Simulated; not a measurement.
# A homologous series of junctions, from (C≡C)1 chain with isocyanide ends, between Au (111) faces with adatoms, part 5 of 6

How fast does the conductance fall as the molecule grows?

DFT PBE, plane waves, PAW; relaxation of a junction, electrodes held but for their tips (the session's first sound run).

So far, conductance of the junction (G₀): step 3 (the open system, 80 atoms, molecule oligoyne 1, isocyanide …) 0.0978; step 6 (82 atoms, molecule oligoyne 2, isocyanide ends, units 2) 0.0707; step 9 (84 atoms, molecule oligoyne 3, isocyanide ends, units 3) 0.0565.

## 11. Relaxation of the scattering region, 86 atoms, molecule oligoyne 4, isocyanide ends, units 4

This step: DFT PBE, plane waves, PAW; relaxation of a junction, electrodes held but for their tips.

System of this step: (C≡C)4 chain with isocyanide ends, between Au (111) faces with adatoms. The cell holds 86 atoms: 74 Au, 10 C and 2 N. Cell: a = 8.825 Å, b = 8.825 Å, c = 40.034 Å, α = 90.0°, β = 90.0°, γ = 60.0°. Electrodes: Au (111) 3x3 face with an adatom; the apex atoms were set 18.755 Å apart; the free molecule is [C-]#[N+]C#CC#CC#CC#C[N+]#[C-]. Regions: lower lead, 37 atoms (37 Au); bridge, 12 atoms (10 C and 2 N); upper lead, 37 atoms (37 Au). The structure is stacked along c, and the current runs across the ab planes.

The bridge and the electrodes' tips relax, while 72 atoms stay at the lead's spacing, so that the ends still repeat as a lead.

File input.yaml:

```yaml
crystal:
  lattice:
    - [8.8246926292, 0.0, 0.0]
    - [4.4123463146, 7.6424079975, 0.0]
    - [0.0, 0.0, 40.0343701599]
  atoms:
    - { symbol: Au, position: [0.722222222, 0.722222222, 0.0] }
    - { symbol: Au, position: [0.722222222, 0.055555556, 0.0] }
    - { symbol: Au, position: [0.722222222, 0.388888889, 0.0] }
    - { symbol: Au, position: [0.055555556, 0.722222222, 0.0] }
    - { symbol: Au, position: [0.055555556, 0.055555556, 0.0] }
    - { symbol: Au, position: [0.055555556, 0.388888889, 0.0] }
    - { symbol: Au, position: [0.388888889, 0.722222222, 0.0] }
    - { symbol: Au, position: [0.388888889, 0.055555556, 0.0] }
    - { symbol: Au, position: [0.388888889, 0.388888889, 0.0] }
    - { symbol: Au, position: [0.833333333, 0.833333333, 0.059992879] }
    - { symbol: Au, position: [0.833333333, 0.166666667, 0.059992879] }
    - { symbol: Au, position: [0.833333333, 0.5, 0.059992879] }
    - { symbol: Au, position: [0.166666667, 0.833333333, 0.059992879] }
    - { symbol: Au, position: [0.166666667, 0.166666667, 0.059992879] }
    - { symbol: Au, position: [0.166666667, 0.5, 0.059992879] }
    - { symbol: Au, position: [0.5, 0.833333333, 0.059992879] }
    - { symbol: Au, position: [0.5, 0.166666667, 0.059992879] }
    - { symbol: Au, position: [0.5, 0.5, 0.059992879] }
    - { symbol: Au, position: [0.944444444, 0.944444444, 0.119985758] }
    - { symbol: Au, position: [0.944444444, 0.277777778, 0.119985758] }
    - { symbol: Au, position: [0.944444444, 0.611111111, 0.119985758] }
    - { symbol: Au, position: [0.277777778, 0.944444444, 0.119985758] }
    - { symbol: Au, position: [0.277777778, 0.277777778, 0.119985758] }
    - { symbol: Au, position: [0.277777778, 0.611111111, 0.119985758] }
    - { symbol: Au, position: [0.611111111, 0.944444444, 0.119985758] }
    - { symbol: Au, position: [0.611111111, 0.277777778, 0.119985758] }
    - { symbol: Au, position: [0.611111111, 0.611111111, 0.119985758] }
    - { symbol: Au, position: [0.055555556, 0.055555556, 0.179978637] }
    - { symbol: Au, position: [0.055555556, 0.388888889, 0.179978637] }
    - { symbol: Au, position: [0.055555556, 0.722222222, 0.179978637] }
    - { symbol: Au, position: [0.388888889, 0.055555556, 0.179978637] }
    - { symbol: Au, position: [0.388888889, 0.388888889, 0.179978637] }
    - { symbol: Au, position: [0.388888889, 0.722222222, 0.179978637] }
    - { symbol: Au, position: [0.722222222, 0.055555556, 0.179978637] }
    - { symbol: Au, position: [0.722222222, 0.388888889, 0.179978637] }
    - { symbol: Au, position: [0.722222222, 0.722222222, 0.179978637] }
    - { symbol: Au, position: [0.5, 0.5, 0.235772014] }
    - { symbol: C, position: [0.500001996, 0.500000032, 0.286608333] }
    - { symbol: "N", position: [0.500003144, 0.50000005, 0.315837389] }
    - { symbol: C, position: [0.500004528, 0.500000046, 0.352353933] }
    - { symbol: C, position: [0.50000551, 0.500000027, 0.382333349] }
    - { symbol: C, position: [0.500006391, 0.500000035, 0.420796539] }
    - { symbol: C, position: [0.500006687, 0.50000009, 0.450771627] }
    - { symbol: C, position: [0.500006516, 0.500000233, 0.489235496] }
    - { symbol: C, position: [0.500006002, 0.50000036, 0.519210584] }
    - { symbol: C, position: [0.500004956, 0.500000469, 0.557673774] }
    - { symbol: C, position: [0.500003986, 0.500000466, 0.58765319] }
    - { symbol: "N", position: [0.500002742, 0.500000359, 0.624169732] }
    - { symbol: C, position: [0.500001741, 0.500000228, 0.653398788] }
    - { symbol: Au, position: [0.5, 0.5, 0.704235107] }
    - { symbol: Au, position: [0.277777778, 0.277777778, 0.760028485] }
    - { symbol: Au, position: [0.277777778, 0.611111111, 0.760028485] }
    - { symbol: Au, position: [0.277777778, 0.944444444, 0.760028485] }
    - { symbol: Au, position: [0.611111111, 0.277777778, 0.760028485] }
    - { symbol: Au, position: [0.611111111, 0.611111111, 0.760028485] }
    - { symbol: Au, position: [0.611111111, 0.944444444, 0.760028485] }
    - { symbol: Au, position: [0.944444444, 0.277777778, 0.760028485] }
    - { symbol: Au, position: [0.944444444, 0.611111111, 0.760028485] }
    - { symbol: Au, position: [0.944444444, 0.944444444, 0.760028485] }
    - { symbol: Au, position: [0.388888889, 0.388888889, 0.820021363] }
    - { symbol: Au, position: [0.388888889, 0.722222222, 0.820021363] }
    - { symbol: Au, position: [0.388888889, 0.055555556, 0.820021363] }
    - { symbol: Au, position: [0.722222222, 0.388888889, 0.820021363] }
    - { symbol: Au, position: [0.722222222, 0.722222222, 0.820021363] }
    - { symbol: Au, position: [0.722222222, 0.055555556, 0.820021363] }
    - { symbol: Au, position: [0.055555556, 0.388888889, 0.820021363] }
    - { symbol: Au, position: [0.055555556, 0.722222222, 0.820021363] }
    - { symbol: Au, position: [0.055555556, 0.055555556, 0.820021363] }
    - { symbol: Au, position: [0.5, 0.5, 0.880014242] }
    - { symbol: Au, position: [0.5, 0.833333333, 0.880014242] }
    - { symbol: Au, position: [0.5, 0.166666667, 0.880014242] }
    - { symbol: Au, position: [0.833333333, 0.5, 0.880014242] }
    - { symbol: Au, position: [0.833333333, 0.833333333, 0.880014242] }
    - { symbol: Au, position: [0.833333333, 0.166666667, 0.880014242] }
    - { symbol: Au, position: [0.166666667, 0.5, 0.880014242] }
    - { symbol: Au, position: [0.166666667, 0.833333333, 0.880014242] }
    - { symbol: Au, position: [0.166666667, 0.166666667, 0.880014242] }
    - { symbol: Au, position: [0.611111111, 0.611111111, 0.940007121] }
    - { symbol: Au, position: [0.611111111, 0.944444444, 0.940007121] }
    - { symbol: Au, position: [0.611111111, 0.277777778, 0.940007121] }
    - { symbol: Au, position: [0.944444444, 0.611111111, 0.940007121] }
    - { symbol: Au, position: [0.944444444, 0.944444444, 0.940007121] }
    - { symbol: Au, position: [0.944444444, 0.277777778, 0.940007121] }
    - { symbol: Au, position: [0.277777778, 0.611111111, 0.940007121] }
    - { symbol: Au, position: [0.277777778, 0.944444444, 0.940007121] }
    - { symbol: Au, position: [0.277777778, 0.277777778, 0.940007121] }
kpoints:
  mp_grid: { grid: [2, 2, 1] }
scf:
  occupations: { method: fermi_dirac, width: 0.1 }
hamiltonian:
  xc: pbe
relax:
  constraints:
    - { sites: [0, 1, 2, 3, 4, 5, 6, 7, 8, 9, 10, 11, 12, 13, 14, 15, 16, 17, 18, 19, 20, 21, 22, 23, 24, 25, 26, 27, 28, 29, 30, 31, 32, 33, 34, 35, 50, 51, 52, 53, 54, 55, 56, 57, 58, 59, 60, 61, 62, 63, 64, 65, 66, 67, 68, 69, 70, 71, 72, 73, 74, 75, 76, 77, 78, 79, 80, 81, 82, 83, 84, 85] }
  f_tol: 0.05
  max_steps: 35
```

Launch:

```sh
> dft run input.yaml --threads 16 --pin off --max-ram 61440MiB --backend cuda --events-out ev --progress --plain --runs-dir out --max-vram 78GiB
```

Numbers of over 12 decimals in the logs are rounded to 6 here.

Log:

```text
[...]
SCF 1 converged in 12 iterations: F = -976304.162749 eV  dr2 = 5.27e-6
[...]
SCF 2 converged in 8 iterations: F = -976306.375873 eV  dr2 = 1.13e-5
[...]
SCF 3 converged in 18 iterations: F = -976306.001473 eV  dr2 = 1.29e-6
[...]
SCF 4 converged in 10 iterations: F = -976306.929272 eV  dr2 = 5.42e-8
[...]
SCF 5 converged in 7 iterations: F = -976307.048393 eV  dr2 = 9.80e-6
[...]
- { symbol: C, position: [0.5, 0.500000, 0.486788] }
    - { symbol: C, position: [0.5, 0.500000, 0.518420] }
    - { symbol: C, position: [0.5, 0.500000, 0.552077] }
    - { symbol: C, position: [0.5, 0.500000, 0.583464] }
    - { symbol: N, position: [0.5, 0.500000, 0.615955] }
    - { symbol: C, position: [0.5, 0.500000, 0.646127] }
[...]
- { symbol: Au, position: [0.944444, 0.277777778, 0.940007] }
    - { symbol: Au, position: [0.277777778, 0.611111, 0.940007] }
    - { symbol: Au, position: [0.277778, 0.944444, 0.940007] }
    - { symbol: Au, position: [0.277778, 0.277777778, 0.940007] }
[key lines of the parts left out:]
SCF converged after 4 iterations
```

It took 12 s on 1 × NVIDIA GB200 with 16 threads of Arm Neoverse V2, shared host; peak memory 1.8 GiB.

Relaxation path:

| step | energy less that of the first step (eV) | largest force component (eV/Å) |
| --- | --- | --- |
| 1 | 0.0000 | 7.3066 |
| 2 | -2.2131 | 3.9710 |
| 3 | -1.8387 | 4.3871 |
| 4 | -2.7665 | 0.7079 |
| 5 | -2.8856 | 0.4346 |
| 6 | -2.8896 | 0.0412 |
| 7 | -2.8896 | 0.0411 |

Relaxation step 3 was tried and not accepted.

The atoms that moved most (Å):

| atom | dx | dy | dz | length |
| --- | --- | --- | --- | --- |
| N39 | 0.000 | 0.000 | 0.329 | 0.329 |
| N48 | 0.000 | 0.000 | -0.329 | 0.329 |
| C38 | 0.000 | 0.000 | 0.291 | 0.291 |
| C49 | 0.000 | 0.000 | -0.291 | 0.291 |
| Au37 | 0.000 | 0.000 | 0.279 | 0.279 |
| Au50 | 0.000 | 0.000 | -0.279 | 0.279 |
| C46 | 0.000 | 0.000 | -0.224 | 0.224 |
| C41 | 0.000 | 0.000 | 0.224 | 0.224 |

The largest force component on a free atom ends at 0.041 eV/Å, under the limit of 0.05. The apex atoms end 18.20 Å apart, and their nearest bridge atoms lie at 2.05 Å (Au–C) and 2.05 Å (Au–C).

## 12. Transmission between the leads, 86 atoms, molecule oligoyne 4, isocyanide ends, units 4

This step: DFT PBE, plane waves, PAW; transmission of a junction between electrodes.

The transmission is computed for this geometry in the same way.

File input.yaml:

```yaml
crystal:
  lattice:
    - [8.8246926292, 0.0, 0.0]
    - [4.4123463146, 7.6424079975, 0.0]
    - [0.0, 0.0, 40.0343701599]
  atoms:
    - { symbol: Au, position: [0.722222222, 0.722222222, 2.0e-10] }
    - { symbol: Au, position: [0.722222222, 0.055555556, 2.0e-10] }
    - { symbol: Au, position: [0.722222222, 0.388888889, 2.0e-10] }
    - { symbol: Au, position: [0.055555556, 0.722222222, 2.0e-10] }
    - { symbol: Au, position: [0.0555555557, 0.0555555557, 2.0e-10] }
    - { symbol: Au, position: [0.0555555557, 0.3888888887, 2.0e-10] }
    - { symbol: Au, position: [0.388888889, 0.722222222, 2.0e-10] }
    - { symbol: Au, position: [0.3888888887, 0.0555555557, 2.0e-10] }
    - { symbol: Au, position: [0.388888889, 0.388888889, 2.0e-10] }
    - { symbol: Au, position: [0.8333333333, 0.8333333333, 0.0599928792] }
    - { symbol: Au, position: [0.833333333, 0.166666667, 0.0599928792] }
    - { symbol: Au, position: [0.833333333, 0.5, 0.0599928792] }
    - { symbol: Au, position: [0.166666667, 0.833333333, 0.0599928792] }
    - { symbol: Au, position: [0.1666666667, 0.1666666667, 0.0599928792] }
    - { symbol: Au, position: [0.166666667, 0.5, 0.0599928792] }
    - { symbol: Au, position: [0.5, 0.833333333, 0.0599928792] }
    - { symbol: Au, position: [0.5, 0.166666667, 0.0599928792] }
    - { symbol: Au, position: [0.5, 0.5, 0.0599928792] }
    - { symbol: Au, position: [0.9444444443, 0.9444444443, 0.1199857582] }
    - { symbol: Au, position: [0.944444444, 0.277777778, 0.1199857582] }
    - { symbol: Au, position: [0.9444444443, 0.6111111113, 0.1199857582] }
    - { symbol: Au, position: [0.277777778, 0.944444444, 0.1199857582] }
    - { symbol: Au, position: [0.277777778, 0.277777778, 0.1199857582] }
    - { symbol: Au, position: [0.277777778, 0.611111111, 0.1199857582] }
    - { symbol: Au, position: [0.6111111113, 0.9444444443, 0.1199857582] }
    - { symbol: Au, position: [0.611111111, 0.277777778, 0.1199857582] }
    - { symbol: Au, position: [0.611111111, 0.611111111, 0.1199857582] }
    - { symbol: Au, position: [0.0555555557, 0.0555555557, 0.1799786367] }
    - { symbol: Au, position: [0.0555555557, 0.3888888887, 0.1799786367] }
    - { symbol: Au, position: [0.055555556, 0.722222222, 0.1799786367] }
    - { symbol: Au, position: [0.3888888887, 0.0555555557, 0.1799786367] }
    - { symbol: Au, position: [0.388888889, 0.388888889, 0.1799786367] }
    - { symbol: Au, position: [0.388888889, 0.722222222, 0.1799786367] }
    - { symbol: Au, position: [0.722222222, 0.055555556, 0.1799786367] }
    - { symbol: Au, position: [0.722222222, 0.388888889, 0.1799786367] }
    - { symbol: Au, position: [0.722222222, 0.722222222, 0.1799786367] }
    - { symbol: Au, position: [0.5, 0.5, 0.2427419626] }
    - { symbol: C, position: [0.5, 0.5, 0.2938797307] }
    - { symbol: "N", position: [0.5, 0.5, 0.3240517129] }
    - { symbol: C, position: [0.5, 0.5, 0.3565434132] }
    - { symbol: C, position: [0.5, 0.5, 0.3879305542] }
    - { symbol: C, position: [0.5, 0.5, 0.4215873456] }
    - { symbol: C, position: [0.5, 0.5, 0.453219592] }
    - { symbol: C, position: [0.5, 0.5, 0.4867875294] }
    - { symbol: C, position: [0.5, 0.5, 0.5184197758] }
    - { symbol: C, position: [0.5, 0.5, 0.5520765672] }
    - { symbol: C, position: [0.5, 0.5, 0.5834637082] }
    - { symbol: "N", position: [0.5, 0.5, 0.6159554085] }
    - { symbol: C, position: [0.5, 0.5, 0.6461273907] }
    - { symbol: Au, position: [0.5, 0.5, 0.6972651588] }
    - { symbol: Au, position: [0.277777778, 0.277777778, 0.7600284847] }
    - { symbol: Au, position: [0.277777778, 0.611111111, 0.7600284847] }
    - { symbol: Au, position: [0.277777778, 0.944444444, 0.7600284847] }
    - { symbol: Au, position: [0.611111111, 0.277777778, 0.7600284847] }
    - { symbol: Au, position: [0.611111111, 0.611111111, 0.7600284847] }
    - { symbol: Au, position: [0.6111111113, 0.9444444443, 0.7600284847] }
    - { symbol: Au, position: [0.944444444, 0.277777778, 0.7600284847] }
    - { symbol: Au, position: [0.9444444443, 0.6111111113, 0.7600284847] }
    - { symbol: Au, position: [0.9444444443, 0.9444444443, 0.7600284847] }
    - { symbol: Au, position: [0.388888889, 0.388888889, 0.8200213632] }
    - { symbol: Au, position: [0.388888889, 0.722222222, 0.8200213632] }
    - { symbol: Au, position: [0.3888888887, 0.0555555557, 0.8200213632] }
    - { symbol: Au, position: [0.722222222, 0.388888889, 0.8200213632] }
    - { symbol: Au, position: [0.722222222, 0.722222222, 0.8200213632] }
    - { symbol: Au, position: [0.722222222, 0.055555556, 0.8200213632] }
    - { symbol: Au, position: [0.0555555557, 0.3888888887, 0.8200213632] }
    - { symbol: Au, position: [0.055555556, 0.722222222, 0.8200213632] }
    - { symbol: Au, position: [0.0555555557, 0.0555555557, 0.8200213632] }
    - { symbol: Au, position: [0.5, 0.5, 0.8800142422] }
    - { symbol: Au, position: [0.5, 0.833333333, 0.8800142422] }
    - { symbol: Au, position: [0.5, 0.166666667, 0.8800142422] }
    - { symbol: Au, position: [0.833333333, 0.5, 0.8800142422] }
    - { symbol: Au, position: [0.8333333333, 0.8333333333, 0.8800142422] }
    - { symbol: Au, position: [0.833333333, 0.166666667, 0.8800142422] }
    - { symbol: Au, position: [0.166666667, 0.5, 0.8800142422] }
    - { symbol: Au, position: [0.166666667, 0.833333333, 0.8800142422] }
    - { symbol: Au, position: [0.1666666667, 0.1666666667, 0.8800142422] }
    - { symbol: Au, position: [0.611111111, 0.611111111, 0.9400071212] }
    - { symbol: Au, position: [0.6111111113, 0.9444444443, 0.9400071212] }
    - { symbol: Au, position: [0.611111111, 0.277777778, 0.9400071212] }
    - { symbol: Au, position: [0.9444444443, 0.6111111113, 0.9400071212] }
    - { symbol: Au, position: [0.9444444443, 0.9444444443, 0.9400071212] }
    - { symbol: Au, position: [0.944444444, 0.277777778, 0.9400071212] }
    - { symbol: Au, position: [0.277777778, 0.611111111, 0.9400071212] }
    - { symbol: Au, position: [0.277777778, 0.944444444, 0.9400071212] }
    - { symbol: Au, position: [0.277777778, 0.277777778, 0.9400071212] }
kpoints:
  mp_grid: { grid: [4, 4, 1] }
scf:
  occupations: { method: fermi_dirac, width: 0.1 }
hamiltonian:
  xc: pbe
output:
  transmission: { leads: [[77, 0]], e_range: [-0.7, 0.7], de: 0.035, kmesh: [4, 4] }
  dos: { projected: true, e_range: [-5, 4] }
  write_potential: true
  write_density: true
  volumetric_format: npy
```

Log:

```text
[...]
Crystal: 86 atoms, lattice volume = 2699.994 Å³
Basis set: ecut = 420 eV, 52723 PW (Γ)
Bands: 874, of which v1, the nominal top of the filled ones, is band 728 counted from 1 (727 counted from 0)
Symmetry: 12 space group operations
[...]
k-points: 4 of 16
[...]
transmission: 240 of 240 steps passed
[...]
SCF converged after 10 iterations
[...]
--- Transmission ---
  basis      : 595 plane waves across, 60 finite elements along
  points     : 4, standing for a mesh of 4 x 4
[...]
filled         : 1.6 meV over the level at which it is neutral
    channels       : 7.687500e0 a spin
[...]
junction   : crystal 0 to crystal 0, -0.50 to 37.13 Å
    transmission   : 3.043428e-2 a spin
[...]
resistance     : 2.3921e-1 Ω µm² beyond half of each lead's own
```

Run time: 7 min. Hardware: 1 × NVIDIA GB200 with 16 threads; peak memory 15 GiB.

The transmission, one spin by energy, zero at the Fermi level:

| energy (eV) | transmission, one spin |
| --- | --- |
| -0.700 | 0.00144 |
| -0.630 | 0.00164 |
| -0.525 | 0.00205 |
| -0.455 | 0.00247 |
| -0.385 | 0.00325 |
| -0.280 | 0.00504 |
| -0.210 | 0.00709 |
| -0.140 | 0.0106 |
| -0.035 | 0.0224 |
| 0.000 | 0.0304 |
| 0.035 | 0.0432 |
| 0.140 | 0.182 |
| 0.210 | 0.934 |
| 0.245 | 1.81 |
| 0.280 | 1.48 |
| 0.385 | 0.216 |
| 0.455 | 0.113 |
| 0.525 | 0.0777 |
| 0.630 | 0.0575 |
| 0.700 | 0.0531 |

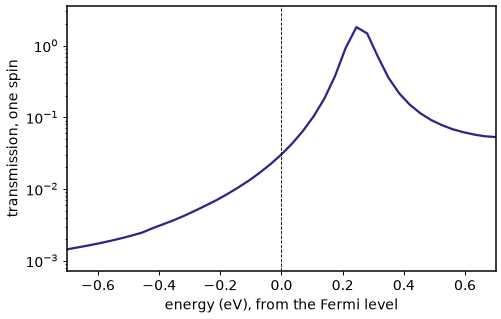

Transmission, one spin against energy.

The conductance is 0.0362 G₀; the transmission at the nearest energy alone would give 0.0304 G₀, so T(E) varies within the thermal window. The conductance is 0.64 times that of the last run that gave one. The lead's Hamiltonian steps by 21.1 meV, which the program lets pass, though it counts in the error estimate. The largest term of the program's error estimate is 47 %, from the steps of its leads' Hamiltonians or their offsets.

## 13. Comparing the runs

Times are for 1 × NVIDIA GB200 with 16 threads of Arm Neoverse V2, shared host. The runs compared:

| no. | molecule | units | transmission at the energy nearest the Fermi level, one spin | step of the lead's Hamiltonian (meV) | conductance of the junction (S/m²) | conductance of the junction (G₀) | added resistance times area (Ω um²) | time | memory (GiB) |
| --- | --- | --- | --- | --- | --- | --- | --- | --- | --- |
| 1 | oligoyne 1, isocyanide ends | 1 | 0.09286 | 21.3 | 1.12e13 | 0.09778 | 0.08789 | 74 s | 9.7 |
| 2 | oligoyne 2, isocyanide ends | 2 | 0.06508 | 20.8 | 8.12e12 | 0.07069 | 0.1220 | 7.1 min | 14 |
| 3 | oligoyne 3, isocyanide ends | 3 | 0.04943 | 21.4 | 6.50e12 | 0.05654 | 0.1528 | 76 s | 10 |
| 4 | oligoyne 4, isocyanide ends | 4 | 0.03043 | 21.1 | 4.16e12 | 0.03622 | 0.2392 | 7 min | 15 |

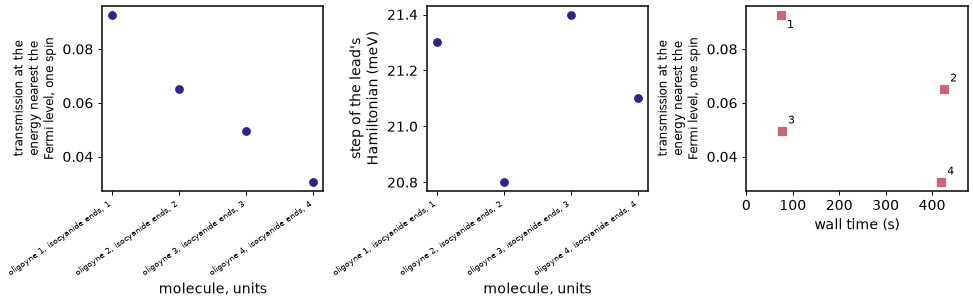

The series as plots; the last panel sets the first result against cost, with the runs numbered as in the table.

[end of part 5 of 6]

[Logs are printed without paths, hosts, clocks, repeated set-up lines and the standing remarks that a program may print on its own settings, such as how far it seeks lower states.]

[Hosts, paths, dates, database ids (printed as entryN), source tags and the programs' standing remarks are cut or masked in the printed files.]
